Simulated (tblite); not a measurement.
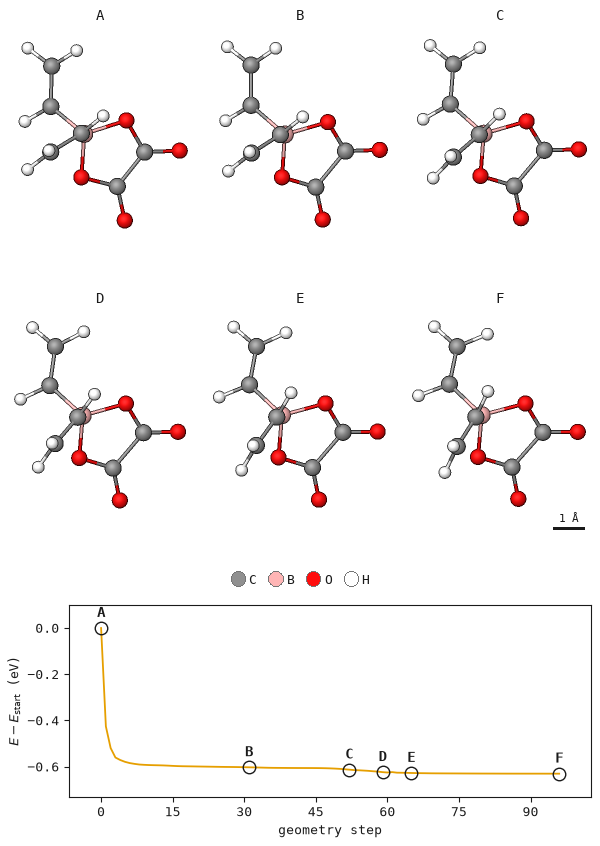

Frames of a relaxation of C6H6BO4 (charge −1), marked on the history of the run. Style: ball-and-stick. Shown from a free direction.

Method: GFN2-xTB geometry optimisation, gas phase in tblite. 

### Describe the path.

The energy falls by 0.630 eV in 96 geometry steps. The largest moves after the best rigid fit, 0.88 Å, are those of H atoms. By element the largest moves are H 0.88 Å, C 0.45 Å, O 0.27 Å, B 0.13 Å. Some distances before and after: C–C 1.443 → 1.542 Å, C–O 1.380 → 1.298 Å, C–O 1.267 → 1.216 Å, B–C 1.569 → 1.612 Å. Bond angles that change, for instance: C–C–B 121.1° → 125.8°, C–C–H 119.8° → 123.3°, B–C–H 119.2° → 115.8°. Among other motions, torsion angles change about B–C by about 30°, B–C by about 30°. Cost: 1.1 s on 1 thread of Arm Neoverse N1, on a shared host. From step 0 to 31: an H atom moves most (0.13 Å), energy −0.603 eV. From step 31 to 52: an H atom moves most (0.28 Å), energy −0.010 eV. From step 52 to 59: H atoms move most (0.27 Å), energy −0.011 eV. From step 59 to 65: an H atom moves most (0.16 Å), energy −0.004 eV. From step 65 to 96: H atoms move most (0.13 Å), energy −0.003 eV.

| step | E − E(0), eV |
| --- | --- |
| 0 | 0.0000 |
| 1 | -0.4255 |
| 2 | -0.5193 |
| 3 | -0.5602 |
| 4 | -0.5710 |
| 5 | -0.5789 |
| 6 | -0.5844 |
| 7 | -0.5878 |
| 8 | -0.5906 |
| 9 | -0.5919 |
| 10 | -0.5929 |
| 15 | -0.5965 |
| 19 | -0.5986 |
| 24 | -0.6004 |
| 28 | -0.6015 |
| 33 | -0.6036 |
| 37 | -0.6052 |
| 42 | -0.6057 |
| 46 | -0.6062 |
| 51 | -0.6110 |
| 55 | -0.6167 |
| 60 | -0.6252 |
| 64 | -0.6267 |
| 69 | -0.6286 |
| 73 | -0.6291 |
| 78 | -0.6296 |
| 82 | -0.6298 |
| 87 | -0.6300 |
| 91 | -0.6301 |
| 96 | -0.6302 |
